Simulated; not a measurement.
# Ta2Mo: one candidate of a structure search

Aim: relax a trial structure of Ta2Mo and see where it ends.

Method: DFT PBE, scalar-relativistic, plane waves, PAW.

### Step 1. The system as given

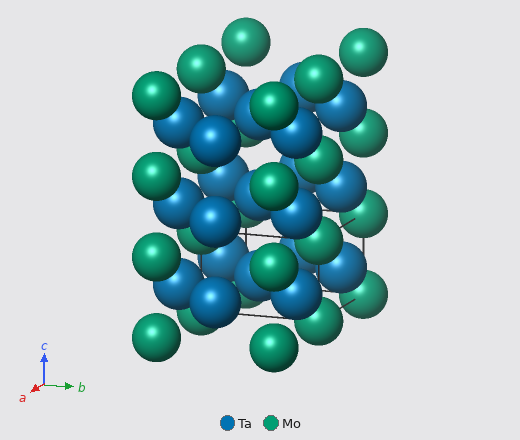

Start, viewed slightly off an axis; tantalum blue, molybdenum teal. 2×1×3 cells are drawn. Atoms on the faces are drawn again on the opposite ones.

Structure file:

```
CELL_PARAMETERS angstrom
4.15596 0.00000 0.00000
0.00000 4.15596 0.00000
0.00000 0.00000 2.73776
ATOMIC_POSITIONS crystal
Ta 0.00000 0.50000 0.50000
Ta 0.50000 0.00000 0.50000
Mo 0.00000 0.00000 0.00000
```

The cell is invented: species swapped into a database cell of Hg2Rh (P4/mmm, No. 123), with Ta on the Hg sites and Mo on the Rh sites. Its size is a rough estimate.

### Step 2. Probe: one point on a coarse mesh

input.yaml

```yaml
crystal:
  lattice:
    - [4.15595624, 0.0, 0.0]
    - [0.0, 4.15595624, 0.0]
    - [0.0, 0.0, 2.73776227]
  atoms:
    - { symbol: Ta, position: [0.0, 0.5, 0.5] }
    - { symbol: Ta, position: [0.5, 0.0, 0.5] }
    - { symbol: Mo, position: [0.0, 0.0, 0.0] }
basis:
  ecutwfc: 420
kpoints:
  mp_grid: { grid: [4, 4, 6] }
hamiltonian:
  xc: pbe
scf:
  occupations: { method: gaussian, width: 0.1 }
  lower_state_search: "off"
output:
  forces: true
  stress: true
  eigenvalues: true
```

Command:

```console
> dft run input.yaml --threads 1 --pin off --max-ram 2560MiB --backend cpu --events-out ev --progress --plain --runs-dir out
```

Log, shortened:

```text
[...]
SCF converged after 7 iterations
Free energy (F): -24815.827028 eV
[...]
E sigma→0 (E₀):  -24815.822492 eV
Entropy (-TS):   -0.009072 eV (-3.024 meV/atom)
Fermi energy:    21.515013 eV
[...]
--- Forces (eV/Å), atoms counted from 1 ---
  atom   1  Ta     0.00000000     0.00000000     0.00000000
  atom   2  Ta     0.00000000    -0.00000000    -0.00000000
  atom   3  Mo     0.00000000    -0.00000000     0.00000000
[...]
--- Stress (GPa, compression-positive) ---
       57.238928      -0.000000      -0.000000
       -0.000000      57.238928      -0.000000
       -0.000000      -0.000000      95.521702
  P = ⅓ Tr σ = 69.9999 GPa (699.999 kbar)
--- Band table (eV; the first three rows and the last of 24) ---
  k-point 0: bands = ["-45.8006", "-45.7043", "-38.5941", "-14.3630", "-14.3630", "-12.9061", "-12.3300", "-12.3300", "-11.7630", "-11.3565", "-11.1706", "-11.1706", "13.7202", "14.7696", "16.1270", "16.1621", "18.4120", "19.4866", "19.4866", "22.6036", "24.3083", "24.9589", "24.9589", "26.0574"]
[...]
```

Wall time 0.96 s (1 thread of Intel Xeon 6975P-C (Granite Rapids), shared host); peak memory 0.38 GiB.

The probe gives pressure 70.0 GPa, largest force 0.00 eV/Å, gap on this mesh none (metal). A guess like this is first relaxed loosely on the coarse mesh.

### Step 3. Coarse relaxation

input.yaml, as its differences from that of step 2:

```diff
@@ -22 +22,6 @@
   eigenvalues: true
+relax:
+  adjacent_minimum: "off"
+  f_tol: 0.04
+  max_steps: 70
+  cell: { stress_tol: 0.4 }
```

Command:

```console
> dft run input.yaml --threads 1 --pin off --max-ram 2560MiB --backend cpu --events-out ev --progress --plain --runs-dir out
```

Log:

```text
Warning: RAYON_NUM_THREADS=1 ignored (pool sized by the plan → 1); use --threads N
Engine: dft, x86_64-unknown-linux-gnu
Pseudopotentials: kind: paw
Pseudopotential: Ta, paw, valence charge 13, recommended cutoff 420 eV (normal), Ta.paw
Pseudopotential: Mo, paw, valence charge 14, recommended cutoff 420 eV (normal), Mo.paw
Functional definition: PBE
  parameter kappa = 0.804
  parameter beta = 0.06672455060314922
  exchange = pbe_x(kappa = kappa, mu = beta*pi^2/3)
  correlation = pbe_c(beta = beta)
Crystal: 3 atoms, lattice volume = 47.287 Å³
Basis set: ecut = 420 eV, 929 PW (Γ), exchange–correlation on 60×60×40 points (8 copies of the dense FFT grid, shifted against one another)
Bands: 24, of which v1, the nominal top of the filled ones, is band 20 counted from 1 (19 counted from 0)
Symmetry: 16 space group operations
Space group: P4/mmm (ITA 123), of the structure as read, at distance tolerance 3.6e-5 Å
k-points: 24 of 96
Non-local potential: Ta, projectors of the file, l = 0: 3, l = 1: 2, l = 2: 2, l = 3: 1
Non-local potential: Mo, projectors of the file, l = 0: 3, l = 1: 2, l = 2: 2, l = 3: 1
PAW form: soft (Blöchl's): semilocal exchange-correlation on the pseudo side does not see the compensation charge
PAW one-centre angular grid: Ta, 590 points (default); XC on 64 Gauss nodes
PAW one-centre angular grid: Mo, 590 points (default); XC on 64 Gauss nodes
Initial density: superposition of atomic densities (neutral atoms: chi_scale 0, normalization atom), corrected by the library's trained network
Initial wavefunctions: pseudopotential atomic-orbital guess
Functional: x = pbe(κ = 0.804, μ = 0.2195149727645171), c = pbe(β = 0.06672455060314922)
SCF iter   1: F=—  HF=-24815.844746 eV  |F-HF|=—  |Δ(HF+E_count)|=         —  Δρ=1.16e-2  dr2=1.11e-1  ethr=1.77e-3  ⟨swp⟩=5.7  Hψ=2539  notcnv=0
preconditioner: auto → Kerker (q_TF=auto, 2.653 Å⁻¹)  [metal: Δε(μ)=0.081 eV  Ē_g=4.808 eV  σ=0.100 eV  W_gap=0.39  n_scr=10 (ndim 8)  ℏωp=21.6 eV  f_vac=0.000  D(μ)=1.68/eV (n_scr^D=10)]
SCF iter   2: F=—  HF=-24815.830312 eV  |F-HF|=—  |Δ(HF+E_count)|=   1.44e-2  Δρ=5.11e-3  dr2=1.10e-2  ethr=2.78e-4  ⟨swp⟩=1.5  Hψ=787  notcnv=0  defer=3
SCF iter   3: F=—  HF=-24815.827947 eV  |F-HF|=—  |Δ(HF+E_count)|=   2.36e-3  Δρ=2.41e-3  dr2=3.54e-3  ethr=2.75e-5  ⟨swp⟩=1.6  Hψ=629  notcnv=0  defer=3
SCF iter   4: F=—  HF=-24815.827051 eV  |F-HF|=—  |Δ(HF+E_count)|=   8.96e-4  Δρ=4.11e-4  dr2=1.16e-4  ethr=8.86e-6  ⟨swp⟩=2.0  Hψ=745  notcnv=0  defer=3
SCF iter   5: F=—  HF=-24815.827021 eV  |F-HF|=—  |Δ(HF+E_count)|=   2.98e-5  Δρ=1.08e-4  dr2=1.06e-5  ethr=2.90e-7  ⟨swp⟩=2.0  Hψ=747  notcnv=0  defer=3
SCF iter   6: F=—  HF=-24815.827028 eV  |F-HF|=—  |Δ(HF+E_count)|=   6.98e-6  Δρ=3.33e-5  dr2=7.59e-7  ethr=2.66e-8  ⟨swp⟩=2.0  Hψ=738  notcnv=0  defer=3
SCF iter   7: F=-24815.827028 eV  HF=-24815.827028 eV  |F-HF|=9.74e-9  |Δ(HF+E_count)|=   5.82e-8  Δρ=5.90e-6  dr2=1.28e-8  ethr=2.50e-10  ⟨swp⟩=7.3  Hψ=2585  notcnv=0
SCF 1 converged in 7 iterations: F = -24815.827028 eV  dr2 = 1.28e-8
relax step   1: F+E_penalty+E_count = -24815.82702817 eV  Δ(F+E_penalty+E_count) = +0.000e0 eV  max|allowed force component| = 1.091e-28 eV/Å  Δτ_max = 0.0000 Å  P = +70.000 GPa  Ω = 47.287 Å³  (7 SCF iters, dr2 threshold 1.00e-7 eV, accepted)
Crystal: 3 atoms, lattice volume = 52.378 Å³
Basis set: ecut = 420 eV, 1009 PW (Γ), exchange–correlation on 60×60×40 points (8 copies of the dense FFT grid, shifted against one another)
Initial density: handed on by an earlier stage of this run
Initial wavefunctions: those handed on with the density
iter 1 solved again at ethr=1.22e-4 eV; its pass at ethr=3.10e-3 eV (dr2=4.89e-2 eV) is discarded
SCF iter   1: F=—  HF=-24817.572105 eV  |F-HF|=—  |Δ(HF+E_count)|=         —  Δρ=7.78e-3  dr2=4.83e-2  ethr=1.22e-4  ⟨swp⟩=1.0  Hψ=3546  notcnv=0
preconditioner: auto → Kerker (q_TF=auto, 2.608 Å⁻¹)  [metal: Δε(μ)=0.041 eV  Ē_g=4.354 eV  σ=0.100 eV  W_gap=0.23  n_scr=10 (ndim 8)  ℏωp=20.5 eV  f_vac=0.000  D(μ)=2.42/eV (n_scr^D=18)]
SCF iter   2: F=—  HF=-24817.565671 eV  |F-HF|=—  |Δ(HF+E_count)|=   6.43e-3  Δρ=4.26e-3  dr2=1.75e-2  ethr=1.21e-4  ⟨swp⟩=2.0  Hψ=720  notcnv=0
SCF iter   3: F=—  HF=-24817.562489 eV  |F-HF|=—  |Δ(HF+E_count)|=   3.18e-3  Δρ=2.11e-3  dr2=4.88e-3  ethr=4.39e-5  ⟨swp⟩=2.0  Hψ=648  notcnv=0
SCF iter   4: F=—  HF=-24817.560791 eV  |F-HF|=—  |Δ(HF+E_count)|=   1.70e-3  Δρ=5.32e-4  dr2=3.81e-4  ethr=1.22e-5  ⟨swp⟩=2.0  Hψ=747  notcnv=0
SCF iter   5: F=—  HF=-24817.560725 eV  |F-HF|=—  |Δ(HF+E_count)|=   6.57e-5  Δρ=1.49e-4  dr2=1.22e-5  ethr=9.52e-7  ⟨swp⟩=2.0  Hψ=729  notcnv=0
SCF iter   6: F=—  HF=-24817.560801 eV  |F-HF|=—  |Δ(HF+E_count)|=   7.62e-5  Δρ=3.97e-5  dr2=1.17e-6  ethr=3.06e-8  ⟨swp⟩=2.0  Hψ=763  notcnv=0
SCF iter   7: F=-24817.560801 eV  HF=-24817.560801 eV  |F-HF|=3.92e-8  |Δ(HF+E_count)|=   9.21e-8  Δρ=8.40e-6  dr2=6.48e-8  ethr=7.50e-10  ⟨swp⟩=6.1  Hψ=2452  notcnv=0
SCF 2 converged in 7 iterations: F = -24817.560801 eV  dr2 = 6.48e-8
relax step   2: F+E_penalty+E_count = -24817.56080145 eV  Δ(F+E_penalty+E_count) = -1.734e0 eV  max|allowed force component| = 9.286e-31 eV/Å  Δτ_max = 0.0000 Å  P = +34.141 GPa  Ω = 52.378 Å³  energy of the carried Pulay correction = -2.449e-3 eV  (7 SCF iters, dr2 threshold 3.00e-7 eV, accepted)
Crystal: 3 atoms, lattice volume = 57.102 Å³
Basis set: ecut = 420 eV, 1115 PW (Γ), exchange–correlation on 60×60×40 points (8 copies of the dense FFT grid, shifted against one another)
iter 1 solved again at ethr=1.09e-4 eV; its pass at ethr=3.10e-3 eV (dr2=4.35e-2 eV) is discarded
SCF iter   1: F=—  HF=-24818.324108 eV  |F-HF|=—  |Δ(HF+E_count)|=         —  Δρ=6.83e-3  dr2=4.19e-2  ethr=1.09e-4  ⟨swp⟩=1.5  Hψ=3275  notcnv=0
preconditioner: auto → Kerker (q_TF=auto, 2.571 Å⁻¹)  [metal: Δε(μ)=0.031 eV  Ē_g=4.011 eV  σ=0.100 eV  W_gap=0.17  n_scr=18 (ndim 8)  ℏωp=19.7 eV  f_vac=0.000  D(μ)=3.78/eV (n_scr^D=38)]
SCF iter   2: F=—  HF=-24818.318819 eV  |F-HF|=—  |Δ(HF+E_count)|=   5.29e-3  Δρ=3.37e-3  dr2=1.14e-2  ethr=1.05e-4  ⟨swp⟩=2.0  Hψ=729  notcnv=0
SCF iter   3: F=—  HF=-24818.317522 eV  |F-HF|=—  |Δ(HF+E_count)|=   1.30e-3  Δρ=1.88e-3  dr2=3.58e-3  ethr=2.84e-5  ⟨swp⟩=1.6  Hψ=598  notcnv=0
SCF iter   4: F=—  HF=-24818.316420 eV  |F-HF|=—  |Δ(HF+E_count)|=   1.10e-3  Δρ=4.16e-4  dr2=2.66e-4  ethr=8.94e-6  ⟨swp⟩=2.0  Hψ=738  notcnv=0
SCF iter   5: F=—  HF=-24818.316431 eV  |F-HF|=—  |Δ(HF+E_count)|=   1.10e-5  Δρ=1.19e-4  dr2=8.71e-6  ethr=6.64e-7  ⟨swp⟩=2.0  Hψ=720  notcnv=0
SCF iter   6: F=—  HF=-24818.316433 eV  |F-HF|=—  |Δ(HF+E_count)|=   2.01e-6  Δρ=3.46e-5  dr2=9.90e-7  ethr=2.18e-8  ⟨swp⟩=2.2  Hψ=779  notcnv=0
SCF iter   7: F=-24818.316433 eV  HF=-24818.316433 eV  |F-HF|=2.80e-10  |Δ(HF+E_count)|=   2.06e-7  Δρ=6.99e-6  dr2=3.75e-8  ethr=7.50e-10  ⟨swp⟩=5.6  Hψ=2292  notcnv=0
SCF 3 converged in 7 iterations: F = -24818.316433 eV  dr2 = 3.75e-8
relax step   3: F+E_penalty+E_count = -24818.31643319 eV  Δ(F+E_penalty+E_count) = -7.556e-1 eV  max|allowed force component| = 2.038e-30 eV/Å  Δτ_max = 0.0000 Å  P = +12.613 GPa  Ω = 57.102 Å³  energy of the carried Pulay correction = -4.504e-3 eV  (7 SCF iters, dr2 threshold 3.00e-7 eV, accepted)
[... 11 lines left out ...]
relax step   4: F+E_penalty+E_count = -24818.49225343 eV  Δ(F+E_penalty+E_count) = -1.758e-1 eV  max|allowed force component| = 1.183e-30 eV/Å  Δτ_max = 0.0000 Å  P = +2.684 GPa  Ω = 59.878 Å³  energy of the carried Pulay correction = -5.614e-3 eV  (6 SCF iters, dr2 threshold 3.00e-7 eV, accepted)
[... 12 lines left out ...]
relax step   5: F+E_penalty+E_count = -24818.49976406 eV  Δ(F+E_penalty+E_count) = -7.511e-3 eV  max|allowed force component| = 2.630e-31 eV/Å  Δτ_max = 0.0000 Å  P = -0.093 GPa  Ω = 60.868 Å³  energy of the carried Pulay correction = -6.006e-3 eV  (6 SCF iters, dr2 threshold 3.00e-7 eV, accepted)
[... 12 lines left out ...]
relax step   6: F+E_penalty+E_count = -24818.51143471 eV  Δ(F+E_penalty+E_count) = -1.167e-2 eV  max|allowed force component| = 3.418e-30 eV/Å  Δτ_max = 0.0000 Å  P = +0.068 GPa  Ω = 60.868 Å³  stress off target by 5.36e-1 GPa  SCF on the basis re-selected at this cell (its energy is not comparable with the rows above)  (6 SCF iters)
[... 14 lines left out ...]
relax step   7: F+E_penalty+E_count = -24818.51176016 eV  Δ(F+E_penalty+E_count) = -3.255e-4 eV  max|allowed force component| = 2.892e-30 eV/Å  Δτ_max = 0.0000 Å  P = +0.015 GPa  Ω = 60.875 Å³  energy of the carried Pulay correction = -1.635e-6 eV  (6 SCF iters, dr2 threshold 3.00e-7 eV, accepted)
iter 1 solved again at ethr=1.21e-8 eV; its pass at ethr=3.10e-3 eV (dr2=4.84e-6 eV) is discarded
SCF iter   1: F=—  HF=-24818.511678 eV  |F-HF|=—  |Δ(HF+E_count)|=         —  Δρ=9.54e-5  dr2=1.16e-7  ethr=1.21e-8  ⟨swp⟩=4.0  Hψ=4399  notcnv=0
preconditioner: auto → Kerker (q_TF=auto, 2.544 Å⁻¹)  [metal: Δε(μ)=0.026 eV  Ē_g=3.770 eV  σ=0.100 eV  W_gap=0.14  n_scr=18 (ndim 8)  ℏωp=19.0 eV  f_vac=0.000  D(μ)=3.52/eV (n_scr^D=38)]
SCF iter   2: F=—  HF=-24818.511755 eV  |F-HF|=—  |Δ(HF+E_count)|=   7.73e-5  Δρ=4.84e-5  dr2=3.01e-8  ethr=2.91e-10  ⟨swp⟩=1.7  Hψ=621  notcnv=0
iter 3 did not close the SCF: its close was put off for the readings that it lacked (scf_convergence_deferred on its scf_iter line)
SCF iter   3: F=-24818.511762 eV  HF=-24818.511762 eV  |F-HF|=2.91e-11  |Δ(HF+E_count)|=   6.23e-6  Δρ=3.26e-7  dr2=4.84e-11  ethr=7.52e-11  ⟨swp⟩=1.0  Hψ=576  notcnv=0
iter 4 did not close the SCF: its close was put off for the readings that it lacked (scf_convergence_deferred on its scf_iter line)
SCF iter   4: F=-24818.511762 eV  HF=-24818.511762 eV  |F-HF|=0.00e0  |Δ(HF+E_count)|=  2.18e-11  Δρ=1.13e-7  dr2=1.33e-11  ethr=1.00e-12  ⟨swp⟩=1.8  Hψ=623  notcnv=0
iter 5 did not close the SCF: its close was put off for the readings that it lacked (scf_convergence_deferred on its scf_iter line)
SCF iter   5: F=-24818.511762 eV  HF=-24818.511762 eV  |F-HF|=1.09e-11  |Δ(HF+E_count)|=    0.00e0  Δρ=4.84e-8  dr2=1.05e-12  ethr=1.00e-12  ⟨swp⟩=1.0  Hψ=576  notcnv=0
iter 6 did not close the SCF: its close was put off for the readings that it lacked (scf_convergence_deferred on its scf_iter line)
SCF iter   6: F=-24818.511762 eV  HF=-24818.511762 eV  |F-HF|=7.28e-12  |Δ(HF+E_count)|=  7.28e-12  Δρ=1.75e-8  dr2=1.92e-13  ethr=1.00e-12  ⟨swp⟩=1.0  Hψ=576  notcnv=0
SCF iter   7: F=-24818.511762 eV  HF=-24818.511762 eV  |F-HF|=0.00e0  |Δ(HF+E_count)|=  7.28e-12  Δρ=3.38e-9  dr2=7.00e-15  ethr=1.00e-12  ⟨swp⟩=1.1  Hψ=1250  notcnv=0
SCF 8 converged in 7 iterations: F = -24818.511762 eV  dr2 = 7.00e-15
relax step   8: F+E_penalty+E_count = -24818.51176169 eV  Δ(F+E_penalty+E_count) = -1.527e-6 eV  max|allowed force component| = 1.972e-30 eV/Å  Δτ_max = 0.0000 Å  P = +0.015 GPa  Ω = 60.875 Å³  stress off target by 5.54e-2 GPa  SCF on the basis re-selected at this cell (its energy is not comparable with the rows above)  (7 SCF iters)
basis re-selected at this cell: Δ(F+E_penalty+E_count) = -1.527e-6 eV, ΔP = +0.000 GPa vs the last step (what re-selecting the basis moved, of the pressure what is left beyond the Pulay correction that the steps carried, after the strain that the cell walked since its last selection, with what the two solves' SCF thresholds leave and, on support functions, any second-order correction that the steps lacked; it is no measure of the basis error at this ecutwfc). This SCF's stress stands 5.54e-2 GPa from its target on what of the cell is left free (relax.cell.stress_tol is 4.00e-1 GPa) and its largest allowed force component is 1.97e-30 eV/Å (relax.f_tol is 4.00e-2 eV/Å): within both
SCF converged after 7 iterations
Free energy (F): -24818.511762 eV
Harris-Foulkes:  -24818.511762 eV  (|F-HF|=0.00e0)
Internal energy: -24818.494154 eV  (E = F + TS)
E sigma→0 (E₀):  -24818.502958 eV
Entropy (-TS):   -0.017607 eV (-5.869 meV/atom)
Fermi energy:    16.039605 eV
--- Per-component energies (eV) ---
  E_band       = -403.655630
  E_kinetic    = 1170.570424
  E_local      = -2628.711023  (includes V_loc(G=0)·N_el)
  E_nonlocal   = 173.896872
  E_hartree    = 942.302579
  E_xc         = -618.251524
  E_vxc        = -634.274316  (∫ρ·V_xc dr)
  E_paw        = -19994.484172  (= ΣΔE_a)
  E_vpaw       = -369.743101  (= ΣTr[D̂ρ^β])
  E_aug_tail   = 0.000355  (compensation charges beyond the density's cutoff)
  E_ewald      = -3863.817666
  E_smearing   = -0.017607  (= −TS)
  E_closure    = -0.000000  (closes the sum)
  Σ components = -24818.511762   (vs F -24818.511762, Δ=0.00e0)
--- Forces (eV/Å), atoms counted from 1 ---
  atom   1  Ta    -0.00000000     0.00000000     0.00000000
  atom   2  Ta    -0.00000000    -0.00000000     0.00000000
  atom   3  Mo     0.00000000     0.00000000     0.00000000
  max |Σ_I F_I| component: 3.55e-30 eV/Å
--- Stress (GPa, compression-positive) ---
       -0.005284      -0.000000       0.000000
       -0.000000      -0.005284       0.000000
        0.000000       0.000000       0.055405
  P = ⅓ Tr σ = 0.0149 GPa (0.149 kbar)
--- Band table (eV; the first three rows and the last of 24) ---
  k-point 0: bands = ["-51.7412", "-51.7041", "-44.0952", "-18.9908", "-18.9908", "-18.5325", "-18.2668", "-18.2668", "-18.0092", "-17.6751", "-17.4974", "-17.4974", "8.9503", "11.1997", "12.0506", "12.4986", "13.8459", "14.1027", "14.1027", "18.0404", "18.7168", "18.7168", "19.1742", "19.1742"]
  k-point 1: bands = ["-51.7371", "-51.7006", "-44.0909", "-18.8982", "-18.8982", "-18.5519", "-18.2602", "-18.2602", "-18.0895", "-17.8142", "-17.5920", "-17.5920", "9.5676", "11.8125", "12.7459", "12.8061", "14.0813", "14.0813", "14.0977", "17.2120", "17.2120", "18.4480", "18.6082", "19.3160"]
  k-point 2: bands = ["-51.7290", "-51.6936", "-44.0824", "-18.6502", "-18.6502", "-18.5493", "-18.2499", "-18.2499", "-18.2469", "-18.1277", "-17.8409", "-17.8409", "11.0833", "13.2256", "13.6681", "14.1911", "14.1911", "14.3563", "14.5131", "15.7284", "15.7284", "17.1782", "18.0424", "18.0424"]
  k-point 23: bands = ["-51.7073", "-51.7073", "-44.0777", "-19.2214", "-18.8977", "-18.8977", "-18.4965", "-18.1151", "-17.9508", "-17.6875", "-17.6875", "-17.5003", "11.5273", "11.5273", "12.1978", "12.5764", "13.4094", "16.5120", "16.5120", "18.1576", "18.3357", "18.6330", "18.6330", "18.8337"]
--- Relaxed structure (6 steps of the walk, 6 accepted, 2 SCFs on fresh bases) ---
  F+E_penalty+E_count = -24818.51176169 eV   max|allowed force component| = 1.972e-30 eV/Å   (the final SCF, on the basis selected at the relaxed cell)
  cell:  # Å, volume = 60.8746 Å³
    - [4.394296364709437, -4.399189805798303e-33, -1.2727225328774948e-33]
    - [-3.95650403917709e-33, 4.394296364709437, -7.885340217940355e-34]
    - [-1.2029414705455547e-33, -5.194517383751538e-34, 3.152518980392139]
  atoms:
    - { symbol: Ta, position: [8.911902307640426e-34, 0.5, 0.5] }
    - { symbol: Ta, position: [0.5, 6.275403258395198e-36, 0.5] }
    - { symbol: Mo, position: [-1.788885912622275e-33, -4.1333184923083696e-36, -2.6334275857499357e-37] }
```

Wall time 9.8 s (1 thread of Intel Xeon 6975P-C (Granite Rapids), shared host); peak memory 0.41 GiB.

The steps of the relaxation:

```
step  energy from step 1 (eV/cell)  largest force component (eV/Å)  pressure (GPa)  volume (Å³)
   1                        0.0000                          0.0000           70.00        47.29
   2                       -1.7338                          0.0000           34.14        52.38
   3                       -2.4894                          0.0000           12.61        57.10
   4                       -2.6652                          0.0000            2.68        59.88
   5                       -2.6727                          0.0000           -0.09        60.87
   6                       -2.6844                          0.0000            0.07        60.87
   7                       -2.6847                          0.0000            0.01        60.87
   8                       -2.6847                          0.0000            0.01        60.87
```

Step 1 is the start. Steps 6, 8 each repeat the geometry before them on a plane-wave basis chosen anew, so the energy can jump there without any move.

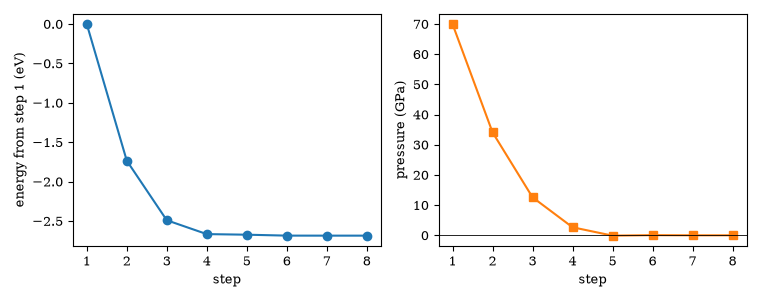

Energy and pressure along the relaxation.

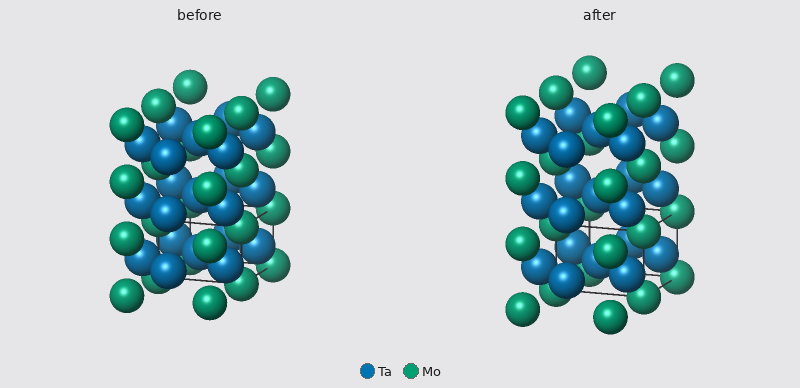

The structure before (left) and after (right) the relaxation, drawn at the same scale.

|  | before | after | change |
| --- | --- | --- | --- |
| a (Å) | 4.156 | 4.394 | +5.7 % |
| b (Å) | 4.156 | 4.394 | +5.7 % |
| c (Å) | 2.738 | 3.153 | +15.1 % |
| volume (Å³/atom) | 15.76 | 20.29 | +28.7 % |
| shortest distance (Å) | 2.488 | 2.704 | +8.7 % |
| space group (0.01 Å) | P4/mmm | P4/mmm | same |

Forces and stress were held to the start's 16 operations: a distortion of lower symmetry was not tested.

(Continued in part 2 of 2.)
